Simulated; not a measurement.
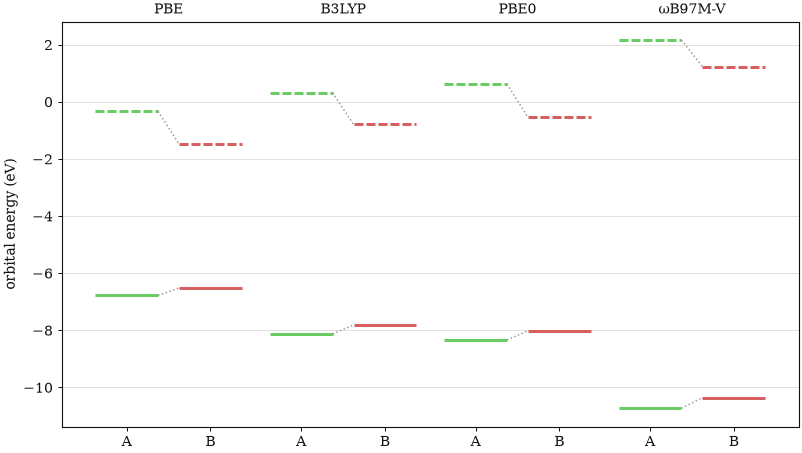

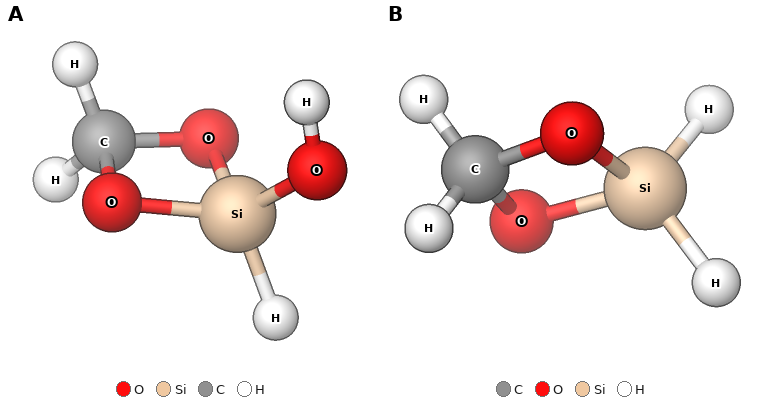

One change: A, CH₄O₃Si (SMILES O[SiH]1OCO1), becomes B, CH₄O₂Si (SMILES C1O[SiH2]O1). OH on Si is replaced by H. HOMO (solid) and LUMO (dashed) computed in def2-TZVPP at PBE0-D4/def2-TZVP geometries, both minima by their frequencies, gas phase. Empty levels above zero depend strongly on the basis.

Question: What does the change do to HOMO and LUMO?

Answer: PBE: the HOMO rises by 0.26 eV, the LUMO falls by 1.15 eV, and the separation goes from 6.45 to 5.04 eV. B3LYP: the HOMO rises by 0.31 eV, the LUMO falls by 1.10 eV, and the separation goes from 8.44 to 7.03 eV. PBE0: the HOMO rises by 0.32 eV, the LUMO falls by 1.17 eV, and the separation goes from 8.96 to 7.47 eV. ωB97M-V: the HOMO rises by 0.38 eV, the LUMO falls by 0.93 eV, and the separation goes from 12.90 to 11.59 eV.

Question: Do the functionals agree on the effect?

Answer: They agree on the direction for both levels; the HOMO shift lies between 0.26 and 0.38 eV and the LUMO shift between −1.17 and −0.93 eV, while the separations themselves differ by up to 6.6 eV between functionals.
